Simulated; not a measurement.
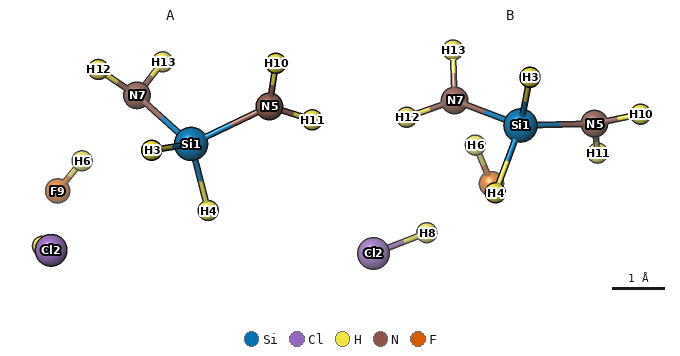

Two geometries of SiN$_{2}$H$_{8}$ClF, drawn at one scale. One is the start of a relaxation, the other its converged end. A ball-and-stick model, seen from a free direction.

The calculation used RKS PBE0-D4/def2-SVP. Set-up: no spin polarisation; force threshold 0.03 eV/Å; at most 50 steps.

> Which one is relaxed?

Structure B is the relaxed one. The run was meant to prepare an end point of a later path (reaction) calculation, from a guessed geometry; whether the relaxed structure still is that end point isn't judged here. The atom that moves furthest after the best rigid fit is F9 (1.96 Å). Largest moves by element: F 1.96 Å, H 1.86 Å, Cl 1.20 Å, N 0.97 Å, Si 0.56 Å. Near-neighbour distances that change, for instance: H6–N7 2.302 → 1.512 Å, H6–F9 0.915 → 1.005 Å, Si1–N7 1.798 → 1.782 Å, Si1–N5 1.723 → 1.713 Å. Among the angles between lasting bonds that change: H4–Si1–N5 104.5° → 118.6°, N5–Si1–N7 114.1° → 105.1°, H3–Si1–N7 105.2° → 113.8°. Among other motions, groups turn about Si1–N7 by about 100°. The energy falls by 59.8 kJ/mol in 46 accepted moves (49 points after the start). The largest force component goes from 1.3 to 0.025 eV/Å. The line search rejected the trial steps at points 11, 16, 34 of the run, counted from 0. The forces were under the threshold at step 23 (counted from 0), but the run went on from there. The run took 2.5 min on 2 threads of Intel(R) Xeon(R) Platinum 8488C (Sapphire Rapids), on a shared host, peak memory 0.29 GiB.
